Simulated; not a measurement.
# What other settings do to the phonons of BaCdBO3F (built on the sites of a database entry of BaZnBO3F)

Wanted: the effect of changed and faulty phonon settings on BaCdBO3F (built on the sites of a database entry of BaZnBO3F).

Main program and level: unnamed code; DFT PBEsol, scalar-relativistic, plane waves, PAW.

The structure was built from a prototype and need not be the compound's stable phase.

## (1) Set-up

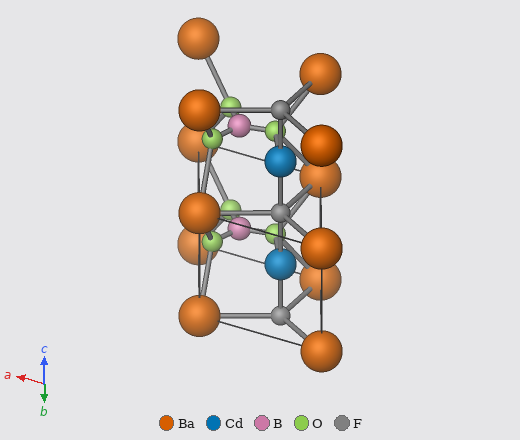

The starting structure, seen from a free direction (barium orange, cadmium blue, boron pink, oxygen green, fluorine grey). 1×1×2 cells are drawn. Some periodic images of atoms are drawn too.

## (2) Modes at Γ

The cell comes from relaxations at this level that are not shown. The zone centre comes first: it holds the modes that light can see, as far as symmetry allows. The response to a homogeneous field gives the Born charges and the dielectric tensor.

input.yaml reads:

```yaml
crystal:
  lattice:
    - [5.188433932, 0.0, 0.0]
    - [-2.594216966, 4.493315591, 0.0]
    - [0.0, 0.0, 4.4187726628]
  atoms:
    - { symbol: Ba, position: [0.0, 0.0, 0.0] }
    - { symbol: Cd, position: [0.3333333333, 0.6666666667, 0.5] }
    - { symbol: B, position: [0.6666666667, 0.3333333333, 0.5] }
    - { symbol: O, position: [0.3722092563, 0.2641726768, 0.5] }
    - { symbol: O, position: [0.8919634205, 0.6277907437, 0.5] }
    - { symbol: O, position: [0.7358273232, 0.1080365795, 0.5] }
    - { symbol: F, position: [0.3333333333, 0.6666666667, 0.0] }
kpoints:
  mp_grid: { grid: [6, 6, 4] }
hamiltonian:
  xc: pbesol
scf:
  occupations: { method: fixed }
output:
  eigenvalues: true
phonons:
  method: dfpt
  dielectric: true
  rigid_motions: translations
```

Started as:

```sh
> dft run input.yaml --threads 8 --pin off --max-ram 14336MiB --backend cpu --events-out ev --progress --plain --runs-dir out
```

Numbers of over 12 decimals in the logs are rounded to 6 here.

Log:

```text
Engine: dft, x86_64-unknown-linux-gnu
Pseudopotentials: kind: paw
Pseudopotential: Ba, paw, valence charge 10, recommended cutoff 420 eV (normal), Ba.paw
Pseudopotential: Cd, paw, valence charge 20, recommended cutoff 420 eV (normal), Cd.paw
Pseudopotential: B, paw, valence charge 3, recommended cutoff 420 eV (normal), B.paw
Pseudopotential: O, paw, valence charge 6, recommended cutoff 420 eV (normal), O.paw
Pseudopotential: F, paw, valence charge 7, recommended cutoff 420 eV (normal), F.paw
Functional definition: PBEsol
  exchange = pbesol_x
  correlation = pbesol_c
Crystal: 7 atoms, lattice volume = 103.016 Å³
Basis set: ecut = 420 eV, 2025 PW (Γ), exchange–correlation on 72×72×60 points (8 copies of the dense FFT grid, shifted against one another)
Bands: 36, of which v1, the nominal top of the filled ones, is band 29 counted from 1 (28 counted from 0)
Symmetry: 6 space group operations
k-points: 76 of 144 (irreducible under 1 space group operation, time reversal used)
Non-local potential: Ba, projectors of the file, l = 0: 3, l = 1: 2, l = 2: 2, l = 3: 2
Non-local potential: Cd, projectors of the file, l = 0: 3, l = 1: 2, l = 2: 2, l = 3: 1
Non-local potential: B, projectors of the file, l = 0: 2, l = 1: 2, l = 2: 1
Non-local potential: O, projectors of the file, l = 0: 2, l = 1: 2, l = 2: 1
Non-local potential: F, projectors of the file, l = 0: 2, l = 1: 2, l = 2: 1
PAW form: soft (Blöchl's): semilocal exchange-correlation on the pseudo side does not see the compensation charge
PAW frozen core: Ba, regenerated for the run's functional, and the local potential with it (the file was generated under x = pbe(κ = 0.804, μ = 0.219515), c = pbe(β = 0.066725))
PAW frozen core: Cd, regenerated for the run's functional, and the local potential with it (the file was generated under x = pbe(κ = 0.804, μ = 0.219515), c = pbe(β = 0.066725))
PAW frozen core: B, regenerated for the run's functional, and the local potential with it (the file was generated under x = pbe(κ = 0.804, μ = 0.219515), c = pbe(β = 0.066725))
PAW frozen core: O, regenerated for the run's functional, and the local potential with it (the file was generated under x = pbe(κ = 0.804, μ = 0.219515), c = pbe(β = 0.066725))
PAW frozen core: F, regenerated for the run's functional, and the local potential with it (the file was generated under x = pbe(κ = 0.804, μ = 0.219515), c = pbe(β = 0.066725))
PAW one-centre angular grid: Ba, 194 points (default); XC on 64 Gauss nodes
PAW one-centre angular grid: Cd, 590 points (default); XC on 64 Gauss nodes
PAW one-centre angular grid: B, 110 points (default); XC on 64 Gauss nodes
PAW one-centre angular grid: O, 110 points (default); XC on 64 Gauss nodes
PAW one-centre angular grid: F, 110 points (default); XC on 64 Gauss nodes
Initial density: superposition of atomic densities (neutral atoms: chi_scale 0, normalization atom), corrected by the library's trained network
Initial wavefunctions: pseudopotential atomic-orbital guess
Functional: x = pbesol(κ = 0.804, μ = 0.123457), c = pbesol(β = 0.046)
SCF iter   1: F=—  HF=-16689.263834 eV  |F-HF|=—  |Δ(HF+E_count)|=         —  Δρ=1.29e-2  dr2=1.30e-1  ethr=1.77e-3  ⟨swp⟩=5.0  Hψ=9864  notcnv=0  defer=368
preconditioner: auto → Resta (q_TF=auto, 2.479 Å⁻¹)  ε∞=4.2  [insulator: Δε(μ)=2.598 eV  Ē_g=14.366 eV  n_scr=26 (ndim 8)  ℏωp=25.9 eV  f_vac=0.092  ε∞_Penn≈4.2]
SCF iter   2: F=—  HF=-16689.228249 eV  |F-HF|=—  |Δ(HF+E_count)|=   3.56e-2  Δρ=2.28e-3  dr2=2.81e-3  ethr=2.24e-4  ⟨swp⟩=2.6  Hψ=5376  notcnv=0  defer=371
SCF iter   3: F=—  HF=-16689.228275 eV  |F-HF|=—  |Δ(HF+E_count)|=   2.62e-5  Δρ=1.01e-3  dr2=8.14e-4  ethr=4.85e-6  ⟨swp⟩=2.0  Hψ=4732  notcnv=0  defer=380
SCF iter   4: F=—  HF=-16689.228616 eV  |F-HF|=—  |Δ(HF+E_count)|=   3.41e-4  Δρ=4.32e-4  dr2=1.45e-4  ethr=1.40e-6  ⟨swp⟩=2.8  Hψ=3695  notcnv=0  defer=380
SCF iter   5: F=—  HF=-16689.228670 eV  |F-HF|=—  |Δ(HF+E_count)|=   5.38e-5  Δρ=8.95e-5  dr2=7.76e-6  ethr=2.49e-7  ⟨swp⟩=2.0  Hψ=4881  notcnv=0  defer=360
SCF iter   6: F=—  HF=-16689.228681 eV  |F-HF|=—  |Δ(HF+E_count)|=   1.06e-5  Δρ=7.06e-5  dr2=3.80e-6  ethr=1.34e-8  ⟨swp⟩=2.0  Hψ=4717  notcnv=0  defer=166
SCF iter   7: F=—  HF=-16689.228689 eV  |F-HF|=—  |Δ(HF+E_count)|=   8.69e-6  Δρ=1.49e-5  dr2=2.44e-7  ethr=6.55e-9  ⟨swp⟩=2.0  Hψ=4422  notcnv=0  defer=144
SCF iter   8: F=—  HF=-16689.228690 eV  |F-HF|=—  |Δ(HF+E_count)|=   3.86e-7  Δρ=6.89e-6  dr2=5.25e-8  ethr=4.21e-10  ⟨swp⟩=2.0  Hψ=4553  notcnv=0  defer=144
SCF iter   9: F=—  HF=-16689.228690 eV  |F-HF|=—  |Δ(HF+E_count)|=   2.35e-8  Δρ=1.11e-6  dr2=2.24e-9  ethr=9.05e-11  ⟨swp⟩=2.1  Hψ=4301  notcnv=0  defer=144
SCF iter  10: F=-16689.228690 eV  HF=-16689.228690 eV  |F-HF|=1.09e-10  |Δ(HF+E_count)|=   4.17e-9  Δρ=2.59e-7  dr2=9.65e-11  ethr=1.00e-12  ⟨swp⟩=14.9  Hψ=24092  notcnv=0
SCF 1 converged in 10 iterations: F = -16689.228690 eV  dr2 = 9.65e-11
  greatest PAW one-centre occupation: 1.000 electrons in one spin orbital (limit 2), on the Cd atom at site 1 (counted from 0), in its partial waves of l = 0
DFPT response loops at Γ: preconditioner auto → none (the input reference at scf.mixing.eps_inf says where Resta's filter doesn't serve); β = 0.50; Broyden in place of MSR1
── the response to a field inside a basis, on 6×6×4 k-points: an SCF that follows is theirs, and a resumed run solves both again ──
Bands: 30, of which v1, the nominal top of the filled ones, is band 29 counted from 1 (28 counted from 0)
k-points: 36 of 144 (irreducible under 2 space group operations, time reversal used)
Initial density: handed on by an earlier stage of this run
Initial wavefunctions: pseudopotential atomic-orbital guess (no wavefunctions were taken with the density)
Eigensolver: Dense (36 Hₖ)
SCF iter   1: F=—  HF=-16689.178511 eV  |F-HF|=—  |Δ(HF+E_count)|=         —  Δρ=4.51e-4  dr2=4.94e-5  ethr=1.00e-1
preconditioner: auto → Resta (q_TF=auto, 2.479 Å⁻¹)  ε∞=5.3  [insulator: Δε(μ)=3.099 eV  Ē_g=12.421 eV  n_scr=26 (ndim 8)  ℏωp=25.9 eV  f_vac=0.089  ε∞_Penn≈5.3]
SCF iter   2: F=—  HF=-16689.178515 eV  |F-HF|=—  |Δ(HF+E_count)|=   3.55e-6  Δρ=1.82e-4  dr2=1.34e-5  ethr=8.52e-8
SCF iter   3: F=—  HF=-16689.178518 eV  |F-HF|=—  |Δ(HF+E_count)|=   3.45e-6  Δρ=9.20e-5  dr2=2.79e-6  ethr=2.31e-8
SCF iter   4: F=—  HF=-16689.178520 eV  |F-HF|=—  |Δ(HF+E_count)|=   1.20e-6  Δρ=1.20e-5  dr2=1.12e-7  ethr=4.81e-9
SCF iter   5: F=-16689.178520 eV  HF=-16689.178520 eV  |F-HF|=9.14e-9  |Δ(HF+E_count)|=   6.81e-9  Δρ=6.61e-6  dr2=3.36e-8  ethr=1.93e-10
SCF 1 converged in 5 iterations: F = -16689.178520 eV  dr2 = 3.36e-8
  greatest PAW one-centre occupation: 1.000 electrons in one spin orbital (limit 2), on the Cd atom at site 1 (counted from 0), in its partial waves of l = 1
DFPT response loops at Γ: mixed as the last ones told, above
SCF converged after 10 iterations
Free energy (F): -16689.228690 eV
Harris-Foulkes:  -16689.228690 eV  (|F-HF|=1.09e-10)
Internal energy: -16689.228690 eV  (E = F + TS)
E sigma→0 (E₀):  -16689.228690 eV
Fermi energy:    7.002750 eV
--- Per-component energies (eV) ---
  E_band       = -548.935788
  E_kinetic    = 1456.760731
  E_local      = -6257.706857  (includes V_loc(G=0)·N_el)
  E_nonlocal   = 328.259651
  E_hartree    = 2728.591337
  E_xc         = -671.739485
  E_vxc        = -776.847787  (∫ρ·V_xc dr)
  E_paw        = -9883.466109  (= ΣΔE_a)
  E_vpaw       = -756.593353  (= ΣTr[D̂ρ^β])
  E_aug_tail   = 0.009437  (compensation charges beyond the density's cutoff)
  E_ewald      = -4390.593805
  E_core_change = 0.656410  (= ΣΔE_core)
  E_smearing   = -0.000000  (= −TS)
  E_closure    = 0.000000  (closes the sum)
  Σ components = -16689.228690   (vs F -16689.228690, Δ=0.00e0)
--- Band table (eV; the first three rows and the last of 76) ---
  k-point 0: bands = [... 25 lower, 5.6473, 5.9219, 6.2073, 6.2073, 9.7630, 12.6733, 13.4942, 13.4942, ... 3 higher]
  k-point 1: bands = [... 25 lower, 5.8493, 6.1752, 6.1752, 6.4786, 10.5738, 12.5886, 13.5649, 13.5649, ... 3 higher]
  k-point 2: bands = [... 25 lower, 6.0525, 6.1157, 6.1157, 6.9938, 12.0061, 12.1634, 13.8075, 13.8075, ... 3 higher]
  k-point 75: bands = [... 25 lower, 5.6398, 5.9698, 6.1778, 7.0023, 12.3399, 12.7459, 13.2414, 14.0420, ... 3 higher]
--- Phonons (Γ-DFPT): 11 representative perturbations + reference, on 76 of 144 k-points (Σ response iterations 41) ---
  k mesh reduced under 1 symmetry operation, with k and −k counted as one. Each operation leaves every solved perturbation unchanged. A smaller set is not considered because the run solves the response to a homogeneous field
  ASR residual: 6.072e-4 → 0.000e0 eV/Å²; symmetrization residual: 3.269e-4 eV/Å²
  ASR residual per site (eV/Å²): 1.39e-4 3.20e-4 1.01e-4 8.01e-5 9.83e-5 9.19e-5 6.07e-4
  Γ frequencies (cm⁻¹): 0.00 0.00 0.00 54.69 54.69 96.38 103.69 103.69 153.34 153.34 154.44 243.42 243.42 333.26 429.95 602.00 602.00 713.01 903.34 1225.47 1225.47
  ε∞ (high-frequency dielectric tensor):
        3.321625    -0.000000     0.000000
       -0.000000     3.321625     0.000000
        0.000000     0.000000     3.084714
  ε⁰ (static dielectric tensor: ions relaxed, cell fixed):
       25.938509     0.000000    -0.000000
        0.000000    25.938509    -0.000000
       -0.000000    -0.000000    14.044086
  ε⁰ − ε∞ (ionic part):
       22.616884     0.000000    -0.000000
        0.000000    22.616884    -0.000000
       -0.000000    -0.000000    10.959372
  softest optical mode at Γ: 54.69 cm⁻¹; the repairs (sum rule, projections) moved no ω² at Γ by more than (13.53 cm⁻¹)²
  Born effective charges Z* (e; rows j = field, columns β = displacement):
    site 0:
         2.40302   -0.01740    0.00000
         0.01740    2.40302    0.00000
         0.00000    0.00000    3.31718
    site 1:
         2.36473   -0.07161    0.00000
         0.07161    2.36473    0.00000
         0.00000    0.00000    2.15961
    site 2:
         2.82159    0.44106    0.00000
        -0.44106    2.82159    0.00000
         0.00000    0.00000    0.08865
    site 3:
        -2.60695   -0.27192    0.00000
        -0.01258   -1.71293    0.00000
         0.00000    0.00000   -1.24054
    site 4:
        -1.81324   -0.44567    0.00000
        -0.18633   -2.50664    0.00000
         0.00000    0.00000   -1.24054
    site 5:
        -2.05962    0.32858    0.00000
         0.58792   -2.26025    0.00000
         0.00000    0.00000   -1.24054
    site 6:
        -1.10953    0.03696    0.00000
        -0.03696   -1.10953    0.00000
         0.00000    0.00000   -1.84382
  Z* charge neutrality: 3.167e-3 e pre-enforcement
  solved inside a basis spanned on kpoints, on 6×6×4 k-points, its susceptibility summed on 6×6×8: ε∞ is read to err by 8.6e-3, Z* by 2.2e-2 e (field_mesh: kpoints solves on kpoints); Z* is corrected for what the basis lacks
  optical modes at Γ without the LO–TO term, one row a degenerate level:
      ω (cm⁻¹)  modes    IR ((D/Å)²/amu)
         54.69      2             5.6120
         96.38      1             2.4607
        103.69      2             0.5026
        153.34      2             0.0000
        154.44      1             5.7297
        243.42      2            12.6534
        333.26      1             0.0000
        429.95      1             3.9449
        602.00      2             2.2489
        713.01      1             1.4732
[...]
optical modes at Γ + LO–TO along q̂ = [1.0000, 0.0000, 0.0000]:
      ω (cm⁻¹)  modes    IR ((D/Å)²/amu)
[...]
optical modes at Γ + LO–TO along q̂ = [0.0000, 1.0000, 0.0000]:
      ω (cm⁻¹)  modes    IR ((D/Å)²/amu)
[...]
optical modes at Γ + LO–TO along q̂ = [0.0000, 0.0000, 1.0000]:
      ω (cm⁻¹)  modes    IR ((D/Å)²/amu)
         54.69      2             5.6120
        103.69      2             0.5026
        113.28      1             0.0912
        153.34      2             0.0000
        243.42      2            12.6534
        254.16      1             4.8939
        333.26      1             0.0000
        468.75      1             6.4010
        602.00      2             2.2489
        721.50      1             2.2224
        903.34      1             0.0000
       1225.47      2            63.4409
```

It took 40 s on 8 threads of Intel Xeon 6975P-C (Granite Rapids), shared host; peak memory 1.6 GiB.

Reading the cycles: dr2 is the Hartree energy of the density residual (eV), the measure of convergence; HF is the Harris–Foulkes estimate of the energy, which meets the free energy F at convergence.

A gap read on the k-mesh alone can miss the band edges.

This step gave:

| Quantity | Value |
| --- | --- |
| gap on the k-mesh | 2.760 eV |
| volume per atom | 14.72 Å³ |
| sum-rule residual before enforcement | 6.07e-4 eV/Å² |
| miss of the charge sum rule | 0.003167 e |
| estimated error of the dielectric tensor | 0.008634 |
| estimated error of the Born charges | 0.02172 e |
| point group | -6 |
| highest optical mode at the zone centre (no LO-TO term) | 1225 cm⁻¹ |
| lowest optical zone-centre mode | 54.69 cm⁻¹ |
| mean high-frequency dielectric constant | 3.243 |
| largest Born charge (third of the trace) | 2.708 e |
| mean static dielectric constant | 21.97 |
| top of the zone-centre spectrum with the field | 1307 cm⁻¹ |

Without the LO-TO term. Patterns of degenerate modes are one choice out of their space. The modes at Γ (shares of kinetic energy by element, %):

```tsv
mode	frequency (cm⁻¹)	symmetry	Ba %	Cd %	B %	O %	F %
1	0.0	acoustic	42	34	3	15	6
2	0.0	acoustic	42	34	3	15	6
3	0.0	acoustic	42	34	3	15	6
4	54.7	E'	9	1	0	0	90
5	54.7	E'	9	1	0	0	90
6	96.4	A''	58	30	1	6	5
7	103.7	E'	49	41	1	6	3
8	103.7	E'	49	41	1	6	3
9	153.3	E''	0	0	0	100	0
10	153.3	E''	0	0	0	100	0
11	154.4	A''	1	26	14	59	0
12	243.4	E'	1	23	14	61	1
13	243.4	E'	1	23	14	61	1
14	333.3	A'	0	0	0	100	0
15	429.9	A''	0	10	0	1	89
16	602.0	E'	0	1	7	92	0
17	602.0	E'	0	1	7	92	0
18	713.0	A''	0	0	81	19	0
19	903.3	A'	0	0	0	100	0
20	1225.5	E'	0	0	75	25	0
21	1225.5	E'	0	0	75	25	0
```

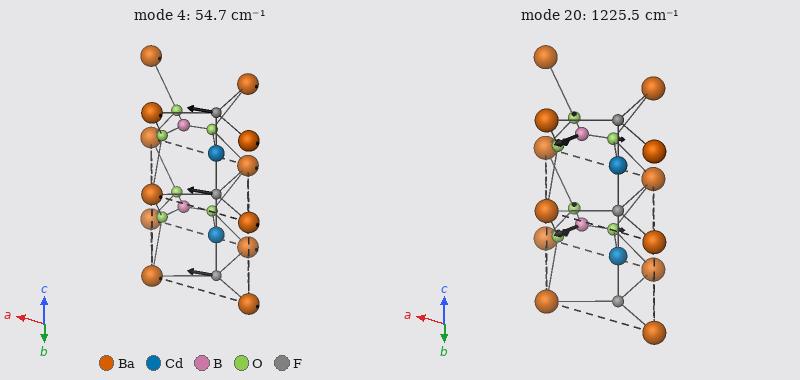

Displacement patterns of modes 4 and 20 at Γ; arrows are exaggerated. 1×1×2 cells are drawn. Some periodic images of atoms are drawn too.

Before it was imposed, the acoustic sum rule was missed by 6.1e-4 eV/Å² and the charge sum rule by 0.0032 e. Small misses are needed for a sound result but don't prove that mesh and cutoff are converged. The lowest optical mode is real, 54.7 cm⁻¹.

(Continued in part 2 of 2.)

[Logs are printed without paths, hosts, clocks, repeated set-up lines and the standing remarks that a program may print on its own settings, such as how far it seeks lower states.]

[Hosts, paths, dates, database ids (printed as entryN), source tags and the programs' standing remarks are cut or masked in the printed files.]
